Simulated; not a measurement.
# 1T-SrBr2 bilayer (AA) in a perpendicular field

Wanted: the out-of-plane response of the 1T-SrBr2 bilayer (AA). A positive field points along +c.

Main program and level: unnamed code; plane-wave DFT, PBEsol-D3(BJ), built-in PAW, in the first sound run; inputs show where later runs differ.

## 1. Set-up

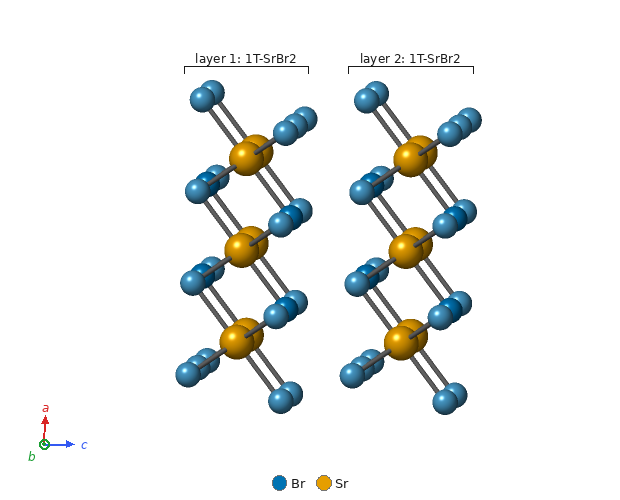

The cell as given, from the side, with the c axis across the page (bromine blue, strontium orange). 2×1×1 cells are drawn. Some periodic images of atoms are drawn too.

The cell holds 6 atoms: 4 Br and 2 Sr. Its edges and angles: a = 4.258 Å, b = 4.258 Å, c = 52.171 Å, α = 90.0°, β = 90.0°, γ = 120.0°. Regions: layer 1: 1T-SrBr2, 3 atoms (2 Br and 1 Sr); layer 2: 1T-SrBr2, 3 atoms (2 Br and 1 Sr). Vacuum lies along c.

## 2. Relaxation

The starting cell is a guess, so the in-plane lattice and the atoms are relaxed first, with the slab cut off from its images along the normal.

Input file input.yaml:

```yaml
crystal:
  lattice:
    - [4.258265, 0.0, 0.0]
    - [-2.1291325, 3.687765666, 0.0]
    - [0.0, 0.0, 52.1712768451]
  atoms:
    - { symbol: Br, position: [0.6666666667, 0.3333333333, 0.3986868112] }
    - { symbol: Sr, position: [0.0, 0.0, 0.4340092975] }
    - { symbol: Br, position: [0.3333333333, 0.6666666667, 0.4693317837] }
    - { symbol: Br, position: [0.6666666667, 0.3333333333, 0.5306682163] }
    - { symbol: Sr, position: [0.0, 0.0, 0.5659907025] }
    - { symbol: Br, position: [0.3333333333, 0.6666666667, 0.6013131888] }
  periodic: [true, true, false]
kpoints:
  mp_grid: { grid: [12, 12, 1] }
hamiltonian:
  xc: pbesol
  dispersion: d3bj
scf:
  occupations: { method: fermi_dirac, width: 0.05 }
  convergence: { dr2_threshold: 1.0e-09 }
relax:
  f_tol: 0.004
  max_steps: 90
  cell: {}
output:
  write_potential: true
  write_density: true
  volumetric_format: npy
```

Started as:

```sh
> dft run input.yaml --threads 4 --pin off --max-ram 6144MiB --backend cpu --events-out ev --progress --plain --runs-dir out
```

Numbers of over 12 decimals in the logs are rounded to 6 here.

The program printed:

```text
Warning: relax.cell: scf.convergence.dr2_threshold = 1e-9 eV is looser than the 1.41784498932e-10 eV advised for a relaxation that steers and ends on the stress (1e-10 eV for each atom of the cell: 6, times the square of relax.cell.stress_2d_tol = 0.05 N/m over 20.6 Å (the atoms' height at the walk's start and 5 Å past either face), 2.431e-2 GPa, over a crystal's default 0.05). What an SCF threshold leaves in a stress goes as its square root, and in the free energy as the threshold itself, and one threshold admits the most on a small cell: [figures from the program's tests cut] Set scf.convergence.dr2_threshold to 1.41784498932e-10 eV or tighter. [rest of the remark cut]
Engine: dft, x86_64-unknown-linux-gnu
Pseudopotentials: kind: paw
Pseudopotential: Br, paw, valence charge 7, recommended cutoff 420 eV (normal), Br.paw
Pseudopotential: Sr, paw, valence charge 10, recommended cutoff 420 eV (normal), Sr.paw
Functional definition: PBEsol
  exchange = pbesol_x
  correlation = pbesol_c
Crystal: 6 atoms, lattice volume = 819.271 Å³
Basis set: ecut = 420 eV, 15937 PW (Γ), exchange–correlation on 60×60×720 points (8 copies of the dense FFT grid, shifted against one another)
Bands: 30, of which v1, the nominal top of the filled ones, is band 24 counted from 1 (23 counted from 0)
Symmetry: 12 space group operations
Space group: P-3m1 (ITA 164), of the structure as read, at distance tolerance 9.4e-5 Å
k-points: 19 of 144
Non-local potential: Br, projectors of the file, l = 0: 2, l = 1: 2, l = 2: 2
Non-local potential: Sr, projectors of the file, l = 0: 3, l = 1: 2, l = 2: 2
PAW form: soft (Blöchl's): semilocal exchange-correlation on the pseudo side does not see the compensation charge
PAW frozen core: Br, regenerated for the run's functional, and the local potential with it (the file was generated under x = pbe(κ = 0.804, μ = 0.219515), c = pbe(β = 0.066725))
PAW frozen core: Sr, regenerated for the run's functional, and the local potential with it (the file was generated under x = pbe(κ = 0.804, μ = 0.219515), c = pbe(β = 0.066725))
PAW one-centre angular grid: Br, 110 points (default); XC on 64 Gauss nodes
PAW one-centre angular grid: Sr, 110 points (default); XC on 64 Gauss nodes
Initial density: superposition of atomic densities (neutral atoms: chi_scale 0, normalization atom), corrected by the library's trained network
Initial wavefunctions: pseudopotential atomic-orbital guess
Functional: x = pbesol(κ = 0.804, μ = 0.123457), c = pbesol(β = 0.046)
SCF iter   1: F=—  HF=-17943.674287 eV  |F-HF|=—  |Δ(HF+E_count)|=         —  Δρ=9.93e-4  dr2=1.79e-2  ethr=1.77e-3  ⟨swp⟩=26.5  Hψ=6336  notcnv=0
preconditioner: auto → Resta (q_TF=auto, 1.700 Å⁻¹)  ε∞=1.5  [insulator: Δε(μ)=4.451 eV  Ē_g=12.810 eV  σ=0.050 eV  W_gap=1.00  n_scr=28 (ndim 8)  ℏωp=8.6 eV  f_vac=0.726  D(μ)=0.00/eV (n_scr^D=0)  ε∞_Penn≈1.5  vacuum switching on, ρ_ref=1.2e-2 e/Å³]
SCF iter   2: F=—  HF=-17943.676180 eV  |F-HF|=—  |Δ(HF+E_count)|=   1.89e-3  Δρ=4.81e-4  dr2=2.85e-3  ethr=3.73e-5  ⟨swp⟩=3.7  Hψ=1605  notcnv=0  defer=36
SCF iter   3: F=—  HF=-17943.676347 eV  |F-HF|=—  |Δ(HF+E_count)|=   1.67e-4  Δρ=2.36e-4  dr2=6.70e-4  ethr=5.94e-6  ⟨swp⟩=2.9  Hψ=1071  notcnv=0  defer=36
SCF iter   4: F=—  HF=-17943.676627 eV  |F-HF|=—  |Δ(HF+E_count)|=   2.80e-4  Δρ=6.53e-5  dr2=4.92e-5  ethr=1.40e-6  ⟨swp⟩=2.6  Hψ=928  notcnv=0  defer=36
SCF iter   5: F=—  HF=-17943.676660 eV  |F-HF|=—  |Δ(HF+E_count)|=   3.35e-5  Δρ=2.06e-5  dr2=5.59e-6  ethr=1.03e-7  ⟨swp⟩=2.6  Hψ=946  notcnv=0  defer=36
SCF iter   6: F=—  HF=-17943.676659 eV  |F-HF|=—  |Δ(HF+E_count)|=   1.33e-6  Δρ=6.24e-6  dr2=2.05e-7  ethr=1.16e-8  ⟨swp⟩=2.6  Hψ=983  notcnv=0  defer=36
SCF iter   7: F=—  HF=-17943.676292 eV  |F-HF|=—  |Δ(HF+E_count)|=   3.66e-4  Δρ=9.25e-7  dr2=6.95e-9  ethr=4.26e-10  ⟨swp⟩=3.2  Hψ=1261  notcnv=0  defer=36
SCF iter   8: F=-17943.676292 eV  HF=-17943.676292 eV  |F-HF|=1.79e-9  |Δ(HF+E_count)|=   1.24e-8  Δρ=2.93e-7  dr2=5.91e-10  ethr=2.08e-12  ⟨swp⟩=12.8  Hψ=5295  notcnv=0
SCF 1 converged in 8 iterations: F = -17943.676292 eV  dr2 = 5.91e-10
  greatest PAW one-centre occupation: 0.987 electrons in one spin orbital (limit 2), on the Sr atom at site 4 (counted from 0), in its partial waves of l = 0
relax step   1: F+E_penalty+E_count = -17943.67629247 eV  Δ(F+E_penalty+E_count) = +0.000e0 eV  max|allowed force component| = 6.011e-1 eV/Å  Δτ_max = 0.0000 Å  P = -0.585 N/m  Ω = 819.271 Å³  fix = [c, alpha, beta]  reactions: c -0.000 N/m  (8 SCF iters, accepted)
Crystal: 6 atoms, lattice volume = 834.751 Å³
Basis set: ecut = 420 eV, 16213 PW (Γ), exchange–correlation on 60×60×720 points (8 copies of the dense FFT grid, shifted against one another)
Initial density: handed on by an earlier stage of this run
Initial wavefunctions: those handed on with the density
iter 1 solved again at ethr=3.49e-4 eV; its pass at ethr=3.10e-3 eV (dr2=1.67e-1 eV) is discarded
SCF iter   1: F=—  HF=-17943.942366 eV  |F-HF|=—  |Δ(HF+E_count)|=         —  Δρ=2.44e-3  dr2=1.98e-1  ethr=3.49e-4  ⟨swp⟩=2.6  Hψ=4936  notcnv=0
eigensolver tolerance schedule calibrated: the retry pair's looser diagonalisation under-reported the residual by θ = 0.15 (0.16/decade); ethr = c·dr2/N_el runs at the constant in force after the calibration composes with the one it found (an armed cap, an earlier calibration), c = 3.9e-2
preconditioner: auto → Resta (q_TF=auto, 1.695 Å⁻¹)  ε∞=1.4  [insulator: Δε(μ)=4.764 eV  Ē_g=13.011 eV  σ=0.050 eV  W_gap=1.00  n_scr=46 (ndim 8)  ℏωp=8.5 eV  f_vac=0.734  D(μ)=0.00/eV (n_scr^D=0)  ε∞_Penn≈1.4  vacuum switching on, ρ_ref=1.2e-2 e/Å³]
SCF iter   2: F=—  HF=-17943.889907 eV  |F-HF|=—  |Δ(HF+E_count)|=   5.25e-2  Δρ=9.92e-4  dr2=1.21e-2  ethr=1.60e-4  ⟨swp⟩=5.6  Hψ=1412  notcnv=0  defer=2
SCF iter   3: F=—  HF=-17943.887116 eV  |F-HF|=—  |Δ(HF+E_count)|=   2.79e-3  Δρ=4.40e-4  dr2=1.80e-3  ethr=9.80e-6  ⟨swp⟩=2.8  Hψ=1136  notcnv=0  defer=3
SCF iter   4: F=—  HF=-17943.886949 eV  |F-HF|=—  |Δ(HF+E_count)|=   1.67e-4  Δρ=1.01e-4  dr2=1.96e-4  ethr=1.46e-6  ⟨swp⟩=3.1  Hψ=1191  notcnv=0  defer=3
SCF iter   5: F=—  HF=-17943.886933 eV  |F-HF|=—  |Δ(HF+E_count)|=   1.53e-5  Δρ=3.74e-5  dr2=2.51e-5  ethr=1.59e-7  ⟨swp⟩=2.7  Hψ=1126  notcnv=0  defer=3
SCF iter   6: F=—  HF=-17943.886939 eV  |F-HF|=—  |Δ(HF+E_count)|=   5.79e-6  Δρ=1.05e-5  dr2=8.97e-7  ethr=2.03e-8  ⟨swp⟩=2.6  Hψ=1110  notcnv=0  defer=3
SCF iter   7: F=—  HF=-17943.886580 eV  |F-HF|=—  |Δ(HF+E_count)|=   3.59e-4  Δρ=2.53e-6  dr2=5.10e-8  ethr=7.26e-10  ⟨swp⟩=2.9  Hψ=1185  notcnv=0  defer=3
[...]
SCF iter   8: F=—  HF=-17943.939789 eV  |F-HF|=—  |Δ(HF+E_count)|=   1.07e-8  Δρ=7.92e-7  dr2=3.21e-9  ethr=9.46e-11  ⟨swp⟩=3.1  Hψ=1340  notcnv=0  defer=4
SCF iter   9: F=-17943.939789 eV  HF=-17943.939789 eV  |F-HF|=1.82e-10  |Δ(HF+E_count)|=   3.06e-9  Δρ=1.77e-7  dr2=2.42e-10  ethr=2.08e-12  ⟨swp⟩=11.7  Hψ=4774  notcnv=0
SCF 3 converged in 9 iterations: F = -17943.939789 eV  dr2 = 2.42e-10
relax step   3: F+E_penalty+E_count = -17943.93978938 eV  Δ(F+E_penalty+E_count) = -5.321e-2 eV  max|allowed force component| = 3.708e-2 eV/Å  Δτ_max = 0.1944 Å  P = +0.933 N/m  Ω = 850.935 Å³  energy of the carried Pulay correction = -4.992e-4 eV  fix = [c, alpha, beta]  reactions: c +0.000 N/m  (9 SCF iters, accepted)
[...]
relax step   4: F+E_penalty+E_count = -17943.97729741 eV  Δ(F+E_penalty+E_count) = -3.751e-2 eV  max|allowed force component| = 2.421e-2 eV/Å  Δτ_max = 0.1928 Å  P = +0.386 N/m  Ω = 871.985 Å³  energy of the carried Pulay correction = -8.207e-4 eV  fix = [c, alpha, beta]  reactions: c +0.000 N/m  (8 SCF iters, accepted)
[...]
relax step   5: F+E_penalty+E_count = -17943.98617369 eV  Δ(F+E_penalty+E_count) = -8.876e-3 eV  max|allowed force component| = 2.982e-2 eV/Å  Δτ_max = 0.1642 Å  P = +0.061 N/m  Ω = 893.016 Å³  energy of the carried Pulay correction = -1.134e-3 eV  fix = [c, alpha, beta]  reactions: c +0.000 N/m  (9 SCF iters, accepted)
[...]
relax step   6: F+E_penalty+E_count = -17943.98708279 eV  Δ(F+E_penalty+E_count) = -9.091e-4 eV  max|allowed force component| = 1.050e-2 eV/Å  Δτ_max = 0.0364 Å  P = +0.026 N/m  Ω = 895.148 Å³  energy of the carried Pulay correction = -1.165e-3 eV  fix = [c, alpha, beta]  reactions: c +0.000 N/m  (7 SCF iters, accepted)
[...]
relax step   7: F+E_penalty+E_count = -17943.98710606 eV  Δ(F+E_penalty+E_count) = -2.327e-5 eV  max|allowed force component| = 5.232e-3 eV/Å  Δτ_max = 0.0053 Å  P = -0.025 N/m  Ω = 895.379 Å³  energy of the carried Pulay correction = -1.169e-3 eV  fix = [c, alpha, beta]  reactions: c -0.000 N/m  (6 SCF iters, accepted)
[...]
relax step   8: F+E_penalty+E_count = -17943.98712058 eV  Δ(F+E_penalty+E_count) = -1.453e-5 eV  max|allowed force component| = 1.436e-4 eV/Å  Δτ_max = 0.0016 Å  P = -0.000 N/m  Ω = 895.222 Å³  energy of the carried Pulay correction = -1.167e-3 eV  fix = [c, alpha, beta]  reactions: c -0.000 N/m  (6 SCF iters, accepted)
Initial wavefunctions: pseudopotential atomic-orbital guess (no wavefunctions were taken with the density)
iter 1 solved again at ethr=1.31e-7 eV; its pass at ethr=3.10e-3 eV (dr2=6.30e-5 eV) is discarded
SCF iter   1: F=—  HF=-17943.987983 eV  |F-HF|=—  |Δ(HF+E_count)|=         —  Δρ=3.00e-5  dr2=1.09e-6  ethr=1.31e-7  ⟨swp⟩=7.7  Hψ=9354  notcnv=0  defer=1
preconditioner: auto → Resta (q_TF=auto, 1.675 Å⁻¹)  ε∞=1.4  [insulator: Δε(μ)=4.743 eV  Ē_g=13.060 eV  σ=0.050 eV  W_gap=1.00  n_scr=68 (ndim 8)  ℏωp=8.2 eV  f_vac=0.754  D(μ)=0.00/eV (n_scr^D=0)  ε∞_Penn≈1.4  vacuum switching on, ρ_ref=1.2e-2 e/Å³]
SCF iter   2: F=—  HF=-17943.988206 eV  |F-HF|=—  |Δ(HF+E_count)|=   2.23e-4  Δρ=1.54e-5  dr2=2.67e-7  ethr=2.27e-9  ⟨swp⟩=3.0  Hψ=1282  notcnv=0
SCF iter   3: F=—  HF=-17943.988208 eV  |F-HF|=—  |Δ(HF+E_count)|=   2.04e-6  Δρ=7.32e-7  dr2=3.38e-9  ethr=5.56e-10  ⟨swp⟩=2.2  Hψ=951  notcnv=0
SCF iter   4: F=-17943.988208 eV  HF=-17943.988208 eV  |F-HF|=1.60e-10  |Δ(HF+E_count)|=   6.71e-9  Δρ=1.62e-7  dr2=8.50e-11  ethr=2.08e-12  ⟨swp⟩=29.5  Hψ=6248  notcnv=0
SCF 9 converged in 4 iterations: F = -17943.988208 eV  dr2 = 8.50e-11
relax step   9: F+E_penalty+E_count = -17943.98820762 eV  Δ(F+E_penalty+E_count) = -1.087e-3 eV  max|allowed force component| = 3.057e-4 eV/Å  Δτ_max = 0.0000 Å  P = -0.002 N/m  Ω = 895.222 Å³  fix = [c, alpha, beta]  reactions: c -0.000 N/m  stress off target by 2.24e-3 N/m on what of the cell is left free  SCF on the basis re-selected at this cell (its energy is not comparable with the rows above)  (4 SCF iters)
basis re-selected at this cell: Δ(F+E_penalty+E_count) = -1.087e-3 eV, ΔP = -0.002 N/m vs the last step (what re-selecting the basis moved, of the pressure what is left beyond the Pulay correction that the steps carried, after the strain that the cell walked since its last selection, with what the two solves' SCF thresholds leave and, on support functions, any second-order correction that the steps lacked; it is no m [...]
WARN: The output density's exchange-correlation potential varies sharply where the density is thin. Do not read a vacuum level from v_tot or v_xc, or from such a field of the output density. On a cell that repeats whose density bears no net charge and no dipole along the vacuum's axis use v_es (v_loc + v_h of the components); under efield.dipole_correction with no amplitude use v_es + v_field, which holds any externa [...]
SCF converged after 4 iterations
Free energy (F): -17943.988208 eV
Harris-Foulkes:  -17943.988208 eV  (|F-HF|=1.60e-10)
Internal energy: -17943.988208 eV  (E = F + TS)
E sigma→0 (E₀):  -17943.988208 eV
Fermi energy:    -4.925669 eV
--- Per-component energies (eV) ---
  E_band       = -788.849112
  E_kinetic    = 1027.220985
  E_local      = -115201.856492  (includes V_loc(G=0)·N_el)
  E_nonlocal   = 689.663157
  E_hartree    = 56783.858373
  E_xc         = -1392.084756
  E_vxc        = -741.612902  (∫ρ·V_xc dr)
  E_paw        = -14100.357077  (= ΣΔE_a)
  E_vpaw       = -129.981089  (= ΣTr[D̂ρ^β])
  E_aug_tail   = -0.000004  (compensation charges beyond the density's cutoff)
  E_ewald      = 54250.038405
  E_disp       = -1.108574  (pairwise vdW)
  E_core_change = 0.637776  (= ΣΔE_core)
  E_smearing   = -0.000000  (= −TS)
  E_closure    = 0.000000  (closes the sum)
  Σ components = -17943.988208   (vs F -17943.988208, Δ=0.00e0)
--- Forces (eV/Å), atoms counted from 1 ---
  atom   1  Br     0.00000000    -0.00000000     0.00030574
  atom   2  Sr    -0.00000000     0.00000000     0.00010275
  atom   3  Br    -0.00000000     0.00000000    -0.00011296
  atom   4  Br     0.00000000    -0.00000000     0.00011296
  atom   5  Sr     0.00000000    -0.00000000    -0.00010275
  atom   6  Br    -0.00000000     0.00000000    -0.00030574
  max |Σ_I F_I| component: 0.00e0 eV/Å
--- 2D stress c σ (N/m, compression-positive) ---
       -0.002245       0.000000       0.000000
        0.000000      -0.002245       0.000000
        0.000000       0.000000      -0.000000
  P = ½ c Tr σ = -0.0022 N/m
--- Band table (eV; the first three rows and the last of 19) ---
  k-point 0: bands = [... 20 lower, -7.7139, -7.5996, -7.5996, -7.3701, -2.6035, -1.9989 (-1.9989°), -1.4726, -1.4726, ... 2 higher]
  k-point 1: bands = [... 20 lower, -7.7472, -7.6812, -7.6228, -7.3468, -2.4131, -1.8732 (-1.8732°), -1.5734 (-1.5734°), -1.5229, ... 2 higher]
  k-point 2: bands = [... 20 lower, -7.8319, -7.6868, -7.6481, -7.3680, -2.0669, -1.8346, -1.6290 (-1.6290°), -1.3787 (-1.3787°), ... 2 higher]
  k-point 18: bands = [... 20 lower, -8.1173, -7.9182, -7.8560, -7.8560, -1.4078, -1.0876, -1.0876, -0.9414, ... 2 higher]
  ° read free of the cell's end (the report's vacuum.weakly_bound_levels)
--- Relaxed structure (8 steps of the walk, 8 accepted, 1 SCFs on fresh bases) ---
  F+E_penalty+E_count = -17943.98820762 eV   max|allowed force component| = 3.057e-4 eV/Å   (the final SCF, on the basis selected at the relaxed cell)
  cell:  # Å, volume = 895.2223 Å³
    - [4.451275, 0, 0]
    - [-2.225637, 3.854917, 0]
    - [0, 0, 52.1712768451]
  atoms:
    - { symbol: Br, position: [0.666667, 0.333333, 0.412626] }
    - { symbol: Sr, position: [7.97789357377012e-18, 0, 0.442807] }
    - { symbol: Br, position: [0.333333, 0.666667, 0.472789] }
    - { symbol: Br, position: [0.666667, 0.333333, 0.527211] }
    - { symbol: Sr, position: [-7.97789357377012e-18, 0, 0.557193] }
    - { symbol: Br, position: [0.333333, 0.666667, 0.587374] }
```

Run time: 70 s. Hardware: 4 threads of AMD EPYC 7R13 (Zen 3), shared host; peak memory 1.5 GiB.

Relaxation path:

| step | energy less that of the first step (eV) | largest force component (eV/Å) | volume (Å³) |
| --- | --- | --- | --- |
| 1 | 0.0000 | 0.6011 | 819.27 |
| 2 | -0.2103 | 0.0553 | 834.75 |
| 3 | -0.2635 | 0.0371 | 850.93 |
| 4 | -0.3010 | 0.0242 | 871.98 |
| 5 | -0.3099 | 0.0298 | 893.02 |
| 6 | -0.3108 | 0.0105 | 895.15 |
| 7 | -0.3108 | 0.0052 | 895.38 |
| 8 | -0.3108 | 0.0001 | 895.22 |
| 9* | -0.3119 | 0.0003 | 895.22 |

Relaxation steps marked * repeat the geometry before them on a plane-wave basis chosen anew for their cell, so energy and pressure can jump there.

Forces are held to the 12 operations that the run works with; a distortion that breaks them can't arise in this run.

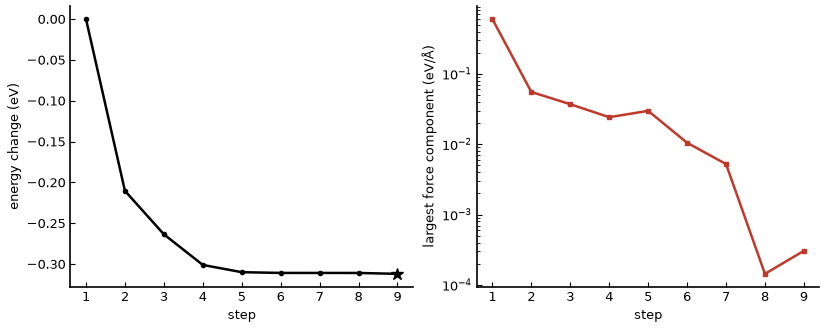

Energy and largest force along the relaxation. Stars mark steps on a basis chosen anew.

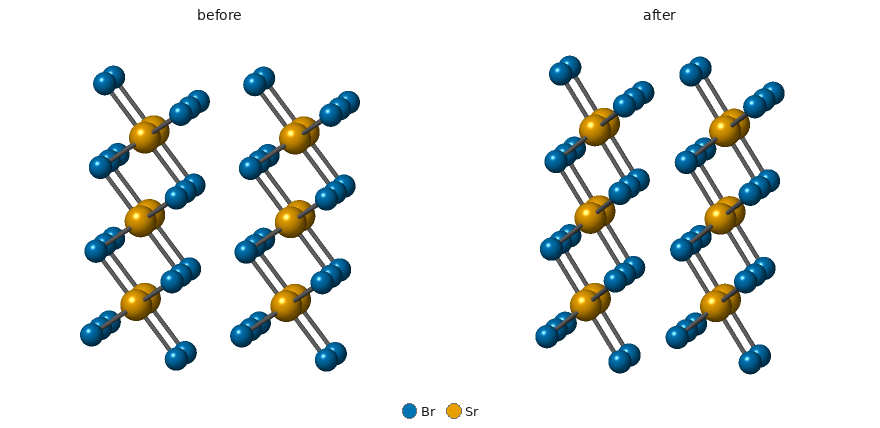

The structure before and after the relaxation, drawn at the same scale.

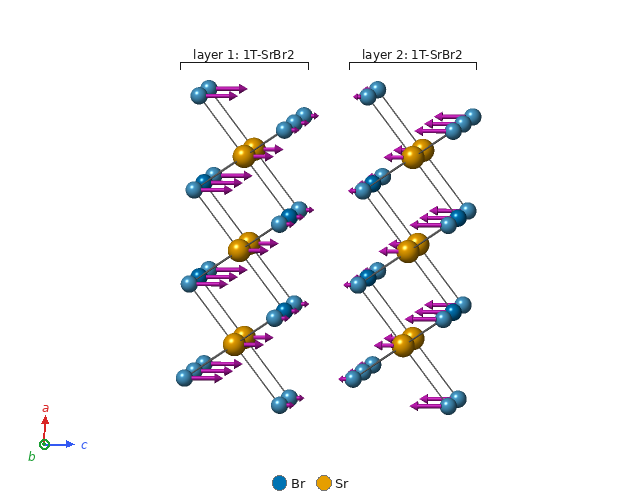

Displacements in the relaxation, exaggerated, measured against the changing cell; the longest in the cell stands for 0.73 Å. 2×1×1 cells are drawn. Some periodic images of atoms are drawn too.

| cell as run | before | after | change |
| --- | --- | --- | --- |
| a (Å) | 4.258 | 4.451 | +4.5 % |
| b (Å) | 4.258 | 4.451 | +4.5 % |

The atoms that moved most (Å, along periodic axes as changes of fractional coordinates times the final cell, across vacuum about the mean position):

| atom | dx | dy | dz | length |
| --- | --- | --- | --- | --- |
| Br6 | 0.000 | 0.000 | -0.727 | 0.727 |
| Br1 | 0.000 | 0.000 | 0.727 | 0.727 |
| Sr2 | 0.000 | 0.000 | 0.459 | 0.459 |
| Sr5 | 0.000 | 0.000 | -0.459 | 0.459 |
| Br3 | 0.000 | 0.000 | 0.180 | 0.180 |
| Br4 | 0.000 | 0.000 | -0.180 | 0.180 |

The relaxed structure:

```cif
data_structure
_symmetry_space_group_name_H-M 'P 1'
_symmetry_Int_Tables_number 1
_cell_length_a 4.4513
_cell_length_b 4.4513
_cell_length_c 52.1713
_cell_angle_alpha 90.000
_cell_angle_beta 90.000
_cell_angle_gamma 120.000
_cell_volume 895.22
loop_
_atom_site_label
_atom_site_type_symbol
_atom_site_fract_x
_atom_site_fract_y
_atom_site_fract_z
_atom_site_occupancy
Br1 Br 0.66667 0.33333 0.41263 1
Sr2 Sr 0.00000 0.00000 0.44281 1
Br3 Br 0.33333 0.66667 0.47279 1
Br4 Br 0.66667 0.33333 0.52721 1
Sr5 Sr 0.00000 0.00000 0.55719 1
Br6 Br 0.33333 0.66667 0.58737 1
```

Numbers from this step:

```
gap on the k-mesh : 4.743 eV
```

The lattice constant a goes from 4.258 to 4.451 Å.

(Part 1 of 4 ends here.)

[Logs are printed without paths, hosts, clocks, repeated set-up lines and the standing remarks that a program may print on its own settings, such as how far it seeks lower states.]

[Hosts, paths, dates, database ids (printed as entryN), source tags and the programs' standing remarks are cut or masked in the printed files.]

[Maps of the electrostatic potential energy from the program leave out the sawtooth potential of an applied field or a dipole correction, so their vacuum need not be flat; planar profiles and work functions include it.]
